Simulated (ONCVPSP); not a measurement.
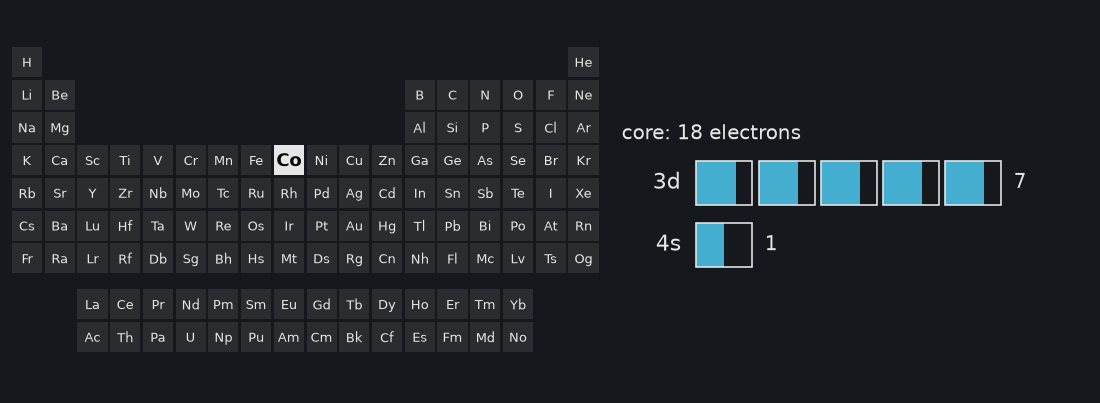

Figure 1. Left, the place of cobalt in the periodic table; right, the valence shells of the reference configuration: a box for each of the 2l + 1 orbitals, shaded by the share of the shell that is filled, with the electron count at the right.

## Co: pseudopotential generation

Cobalt (Co, Z = 27), core [Ar], reference valence 3d7 4s1 (an ion of charge +1), valence charge 9. Computed at this level: ONCV potential, PBE, scalar-relativistic, made with ONCVPSP 4.0.1.

The input:
```
# ATOM AND REFERENCE CONFIGURATION
# atsym  z   nc   nv     iexc    psfile
  Co 27.00    5    2        4      upf
#
#   n    l    f
    1    0    2.00
    2    0    2.00
    2    1    6.00
    3    0    2.00
    3    1    6.00
    3    2    7.00
    4    0    1.00
#
# PSEUDOPOTENTIAL AND OPTIMIZATION
# lmax
    2
#
#   l,   rc,      ep,       ncon, nbas, qcut
    0    1.85    0.00    5    9    3.50
    1    1.90    0.36    4    7    4.80
    2    0.80    0.00    3    6   12.60
#
# LOCAL POTENTIAL
# lloc, lpopt,  rc(5),   dvloc0
    4    5    0.60    0.00
#
# VANDERBILT-KLEINMAN-BYLANDER PROJECTORs
# l, nproj, debl
    0    2    2.30
    1    1    3.80
    2    2    3.70
#
# MODEL CORE CHARGE
# icmod, fcfact, rcfact
    1    0.15    0.00
#
# LOG DERIVATIVE ANALYSIS
# epsh1, epsh2, depsh
   -2.00    5.00    0.02
#
# OUTPUT GRID
# rlmax, drl
    6.00    0.01
#
# TEST CONFIGURATIONS
# ncnf
    4
# nvcnf
#   n    l    f
    2
    3    2    7.00
    4    0    2.00
#
    2
    3    2    7.00
    4    0    0.00
#
    2
    3    2    6.00
    4    0    0.00
#
    3
    3    2    6.00
    4    0    2.00
    4    1    1.00
#
```

Hardware: 1 CPU thread, shared host.

Command:
```bash
oncvpsp.x < Co.dat > Co.out
```

Output (extracts):
```
ONCVPSP  (Optimized Norm-Conservinng Vanderbilt PSeudopotential)
scalar-relativistic version 4.0.1

#   n    l    f        energy (Ha)
    1    0    2.00    -2.7936759E+02
    2    0    2.00    -3.3356916E+01
    2    1    6.00    -2.8614568E+01
    3    0    2.00    -4.0874579E+00
    3    1    6.00    -2.7367660E+00
    3    2    7.00    -6.2324404E-01
    4    0    1.00    -4.6903058E-01

Reference configufation results
  iterations    31
  all-electron total energy (Ha)   -1.39281409D+03

Begin loop to  construct optimized pseudo wave functions
and semi-local pseudopoentials for all angular momenta

   Wellstate for l =  0  n =  6
     eigenvalue =   1.8310
     asymptotic potential =   2.3310
     half-point radius =  3.9101

Calculating optimized projector #   1

 for l=   0

    Fraction of norm inside rc  0.210537
    Optimizing pswf for qcut=   3.50 a_B^-1,  ecut=   6.11 Ha
    Residual kinetic energy error=  1.25D-03 Ha

    Energy error per electron        Cutoff
         Ha          eV             Ha
         0.01000     0.27211        3.16
         0.00100     0.02721       13.28
         0.00010     0.00272       59.91
         0.00001     0.00027       69.09

Calculating optimized projector #   2

 for l=   0

    Fraction of norm inside rc  0.106491
    Optimizing pswf for qcut=   3.50 a_B^-1,  ecut=   6.11 Ha
    Residual kinetic energy error=  2.37D-02 Ha

    Energy error per electron        Cutoff
         Ha          eV             Ha
         0.01000     0.27211        7.04
         0.00100     0.02721       10.42
         0.00010     0.00272       28.67
         0.00001     0.00027       81.66

WARNING wellstate: moderately localized bound state found for n= 4 l=  1
WARNING scattering state with energy  0.05000000
WARNING will be used for the first projector

   Wellstate for l =  1  n =  5
     eigenvalue =   0.0500
     asymptotic potential =   0.5500
     half-point radius =  9.1451

Calculating optimized projector #   1

 for l=   1

    Fraction of norm inside rc  0.066702
    Optimizing pswf for qcut=   4.80 a_B^-1,  ecut=  11.53 Ha
    Residual kinetic energy error=  1.85D-04 Ha

    Energy error per electron        Cutoff
         Ha          eV             Ha
         0.01000     0.27211        1.25
         0.00100     0.02721        4.00
         0.00010     0.00272       20.24
         0.00001     0.00027       40.36

   Wellstate for l =  2  n =  5
     eigenvalue =   3.0768
     asymptotic potential =   3.5768
     half-point radius =  2.4613

Calculating optimized projector #   1

 for l=   2

    Fraction of norm inside rc  0.413442
    Optimizing pswf for qcut=  12.62 a_B^-1,  ecut=  79.57 Ha
    Residual kinetic energy error=  5.81D-03 Ha

    Energy error per electron        Cutoff
         Ha          eV             Ha
         0.01000     0.27211       75.06
         0.00100     0.02721      191.80
         0.00010     0.00272      318.32

Calculating optimized projector #   2

 for l=   2

    Fraction of norm inside rc  0.050588
    Optimizing pswf for qcut=  12.62 a_B^-1,  ecut=  79.57 Ha
    Residual kinetic energy error=  3.17D-03 Ha

    Energy error per electron        Cutoff
         Ha          eV             Ha
         0.01000     0.27211       70.11
         0.00100     0.02721       89.66
         0.00010     0.00272      195.61
         0.00001     0.00027      305.07

Construct Vanderbilt / Kleinmman-Bylander projectors

B matrix Hermiticity error, ll=   0
   1   2   -9.7299E-05

  Orthonormal projector coefficients  2.1988E+01  4.5522E+00

B matrix Hermiticity error, ll=   2
   1   2   -3.9612E-04

  Orthonormal projector coefficients -1.6295E+01 -6.3578E+00

Model core correction analysis
  based on d2Exc/dn_idn_j

d2excae - all-electron derivatives

   -2.598404D-02   -4.091214D-03
   -4.757619D-03   -4.113934D-03

d2excps - pseudofunction derivatives with no core correction

   -4.833105D-02   -4.774455D-03
   -6.052019D-03   -5.081658D-03

rms 2nd derivative error    1.120789E-02

Polynomial model core charge

d2excps - pseudofunction derivatives with core correction

   -4.171642D-02   -4.270036D-03
   -4.935657D-03   -4.466450D-03

rms 2nd derivative error    7.869176E-03

Pseudoatom total energy  -28.676688

Diagnostic tests using Vanderbilt-Kleinman-Bylander pseudopotentials
  1 or more projectors used as specified by nproj input data

   l    rcore       rmatch      e in        delta e   norm test  slope test

   0   1.8566033   1.9129738  -0.4690306  -0.0000001   1.0000315   1.0000238
run_diag: lschvkbbe ERROR   2   1   0  60  1.83096942E+00  1.59787248E+00
   0   1.8566033   1.9129738   1.8309694  -0.2330969   0.0964521   0.1649399

   1   1.9015644   1.9593001   0.0500000   0.0000060   1.0000016   1.0000016

   2   0.8035295   0.8279264  -0.6232440  -0.0002589   1.0000238   0.9990434
   2   0.8035295   0.8279264   3.0767560  -0.0002476   1.0004315   1.0004315

 Testing for bound ghosts
   n   l    E NL Schr. Eq   E Basis Diag.   E Cutoff

       0                       -3.316439    100.42  WARNING - GHOST(-)
   1   0       -0.469031       -0.457746    100.42

       1                       -4.628382     42.06  WARNING - GHOST(-)
   2   1       -0.275228       -0.241611     42.06

   3   2       -0.623503       -0.550927    283.74

 Testing for highly-localized positive-energy ghosts
       l    <radius>/rc     E Basis Diag.   E Cutoff

       0        0.507389        8.702066    100.42  WARNING - GHOST(+)

Test configuration 0

   n   l     f        eae           eps        diff
   1   0  2.0000 -279.36759378
   2   0  2.0000  -33.35691557
   2   1  6.0000  -28.61456758
   3   0  2.0000   -4.08745788
   3   1  6.0000   -2.73676600
   3   2  7.0000   -0.62324404   -0.62350294   -2.59D-04
   4   0  1.0000   -0.46903058   -0.46903072   -1.35D-07

    Total energies and differences
      AE_ref= -1.39281409D+03  AE_tst= -1.39281409D+03  dif=  0.00D+00
      PS_ref= -2.86766882D+01  PS_tst= -2.86766882D+01  dif=  2.84D-14
      PSP excitation error= -2.84D-14

Test configuration 1

   n   l     f        eae           eps        diff
   1   0  2.0000 -279.04129361
   2   0  2.0000  -33.03777093
   2   1  6.0000  -28.29482653
   3   0  2.0000   -3.76330270
   3   1  6.0000   -2.41210144
   3   2  7.0000   -0.30149814   -0.30361523   -2.12D-03
   4   0  2.0000   -0.20102196   -0.20063137    3.91D-04

    Total energies and differences
      AE_ref= -1.39281409D+03  AE_tst= -1.39314596D+03  dif= -3.32D-01
      PS_ref= -2.86766882D+01  PS_tst= -2.90083381D+01  dif= -3.32D-01
      PSP excitation error= -2.18D-04

Test configuration 2

   n   l     f        eae           eps        diff
   1   0  2.0000 -279.74961545
   2   0  2.0000  -33.72818336
   2   1  6.0000  -28.98672406
   3   0  2.0000   -4.46431717
   3   1  6.0000   -3.11384592
   3   2  7.0000   -0.99457889   -0.99217334    2.41D-03

    Total energies and differences
      AE_ref= -1.39281409D+03  AE_tst= -1.39219723D+03  dif=  6.17D-01
      PS_ref= -2.86766882D+01  PS_tst= -2.80593149D+01  dif=  6.17D-01
      PSP excitation error= -5.17D-04

Test configuration 3

   n   l     f        eae           eps        diff
   1   0  2.0000 -280.48161099
   2   0  2.0000  -34.48219464
   2   1  6.0000  -29.73874515
   3   0  2.0000   -5.17238321
   3   1  6.0000   -3.81319088
   3   2  6.0000   -1.65982375   -1.67391920   -1.41D-02

    Total energies and differences
      AE_ref= -1.39281409D+03  AE_tst= -1.39087905D+03  dif=  1.94D+00
      PS_ref= -2.86766882D+01  PS_tst= -2.67366480D+01  dif=  1.94D+00
      PSP excitation error= -5.00D-03

Test configuration 4

   n   l     f        eae           eps        diff
   1   0  2.0000 -279.34155658
   2   0  2.0000  -33.36599585
   2   1  6.0000  -28.62040803
   3   0  2.0000   -4.05582069
   3   1  6.0000   -2.69753424
   3   2  6.0000   -0.55763013   -0.58132307   -2.37D-02
   4   0  2.0000   -0.28602542   -0.28488952    1.14D-03
   4   1  1.0000   -0.09643465   -0.09606950    3.65D-04

    Total energies and differences
      AE_ref= -1.39281409D+03  AE_tst= -1.39279095D+03  dif=  2.31D-02
      PS_ref= -2.86766882D+01  PS_tst= -2.86423839D+01  dif=  3.43D-02
      PSP excitation error= -1.12D-02
```

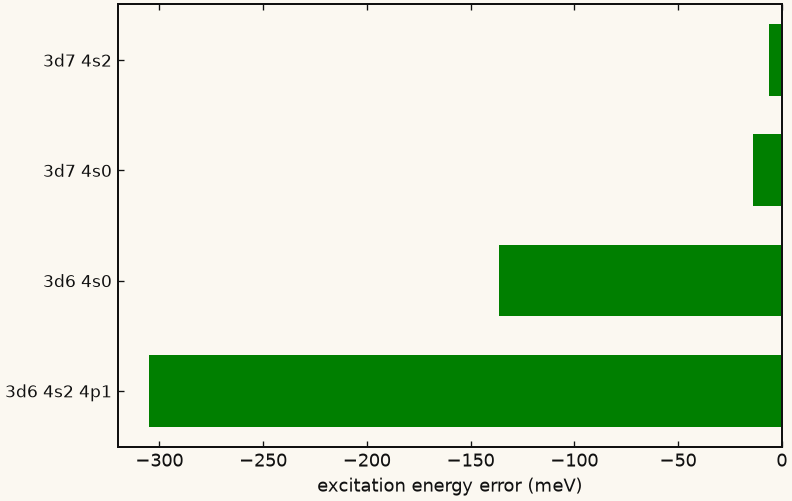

Figure 2. Errors, all-electron minus pseudo, of the energies of valence configurations relative to the unpolarised reference 3d7 4s1.

- Worst configuration: 3d6 4s2 4p1 (neutral): the error is -305 meV on an all-electron energy of +0.63 eV relative to the reference, or 48 %.
- Configurations within 10 meV and within 50 meV: 1 and 2 of 4. The potential isn't sound: its ghost test gives GHOST(-) flagged for s at -90.2 eV, p at -125.9 eV; GHOST(+) flagged for s at 236.8 eV.

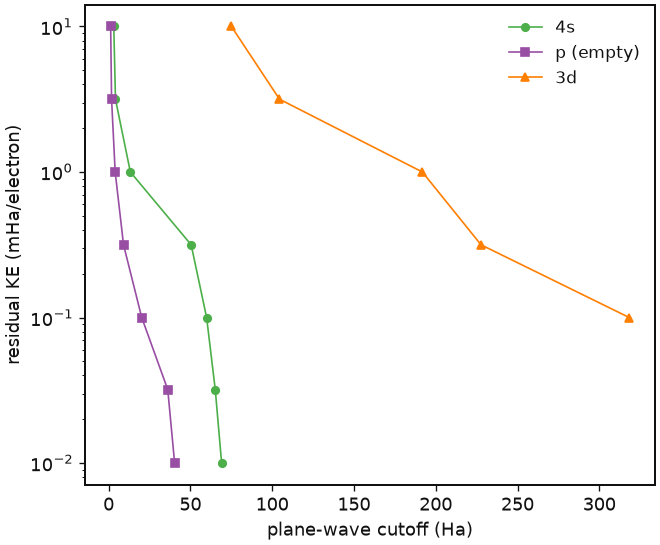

Figure 3. Residual kinetic energy of the pseudo-waves (the first of each channel, and further valence shells) beyond the plane-wave cutoff, as the generator prints it.

- Hardest wave at 1 mHa per electron: 3d, with rc = 0.80 bohr and qcut = 12.6 1/bohr. The optimisation minimises, but can't always remove, the kinetic energy above qcut²/2 = 79.4 Ha, and a larger rc would as a rule soften the wave at some cost in transferability.
- Cutoffs for 1 mHa per electron: 3d: 192 Ha; 4s: 13 Ha; p (empty): 4.0 Ha.
- Cutoffs for the occupied states: 192 Ha for 1 mHa and 318 Ha for 0.1 mHa per electron. The first is set by 3d.

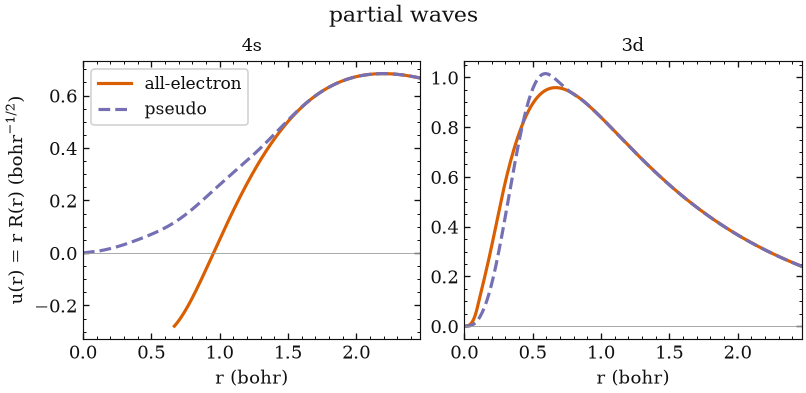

Figure 4. Pseudo-waves (dashed) against the all-electron radial functions (solid). The innermost oscillations of some all-electron curves aren't drawn. Reference configuration 3d7 4s1.

- Matching radii: 4s at 1.85 bohr; 3d at 0.80 bohr. The curves merge smoothly, so the plot gives these only roughly.
- Nodes of the pseudo-waves: 4s has no node; 3d has no node.

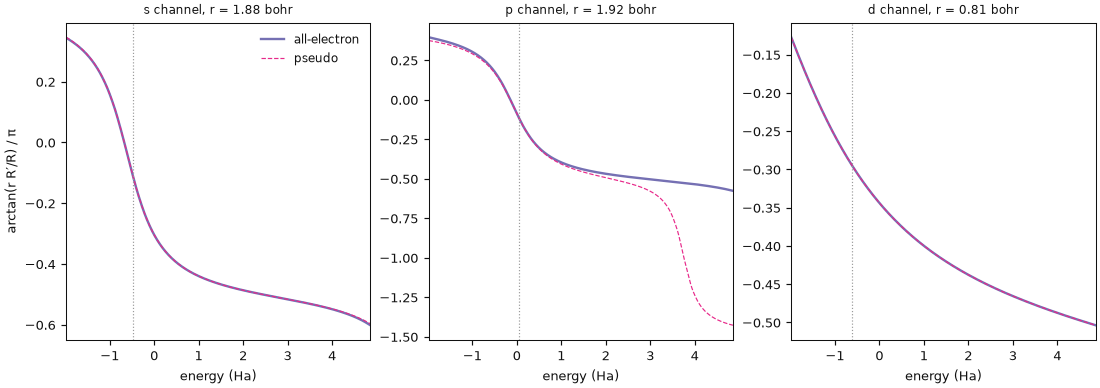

Figure 5. Unwrapped phase arctan(r R′/R) in units of π against energy, all-electron (solid) and pseudo (dashed); the pseudo phase is matched to the all-electron one at the reference energy. Here R(r) is the radial function. The dotted line marks the reference energy of the channel. Not drawn: f: not judged.

- Poles, where the radial function vanishes at the test radius: s: all-electron at 2.4 Ha, pseudo at 2.4 Ha; p: all-electron at 2.9 Ha, pseudo at 2.1 Ha; d: all-electron at 4.7 Ha, pseudo at 4.7 Ha.
- Ghost states: Going away from the reference energies, the phases part by more than π/2 in: p at about 3.8 Ha (above its reference energy, pseudo phase lower). Such a step is either a state that only one of the two atoms has or an ordinary level shifted in energy. The separate test gives: GHOST(-) flagged for s at -90.2 eV, p at -125.9 eV; GHOST(+) flagged for s at 236.8 eV. The bound ghosts lie below the range of the plot.
- Range over which the phases agree within 0.05 rad: s: over the whole range drawn; p: between about -1.6 and 1.5 Ha; d: over the whole range drawn.

Results in brief:

- outcome: generated, with a ghost state
- cutoffs needed: 192 Ha and 318 Ha (the cutoffs at which the residual kinetic energy of the hardest occupied pseudo-wave falls to 1 and 0.1 mHa per electron)
- ghost test: GHOST(-) flagged for s at -90.2 eV, p at -125.9 eV; GHOST(+) flagged for s at 236.8 eV
- largest excitation error: -305 meV (all-electron minus pseudo) for 3d6 4s2 4p1, out of 4 test configurations
- rms error of d²Exc/dni dnj: 11.21 mHa without and 7.87 mHa with the model core
- range over which the phases arctan(r R′/R) at the test radius agree within 0.05 rad (a looser test near the poles than one of phase shifts): s: over the whole range computed; p: between about -1.6 and 1.5 Ha; d: over the whole range computed; f: not judged, local potential alone
- wall time: 3.5 s

Notes:

The potential has a bound ghost state, so it can't be used as it stands. An excitation error of 305 meV in its own tests makes this a poorly transferable potential. The scattering phases part by more than π/2 and stay apart in p from about 3.8 Ha: a level there is either far displaced or one that only the pseudo-atom has. Warnings of the program, in the generation or the tests: wellstate: moderately localized bound state found for n= 4 l= 1.
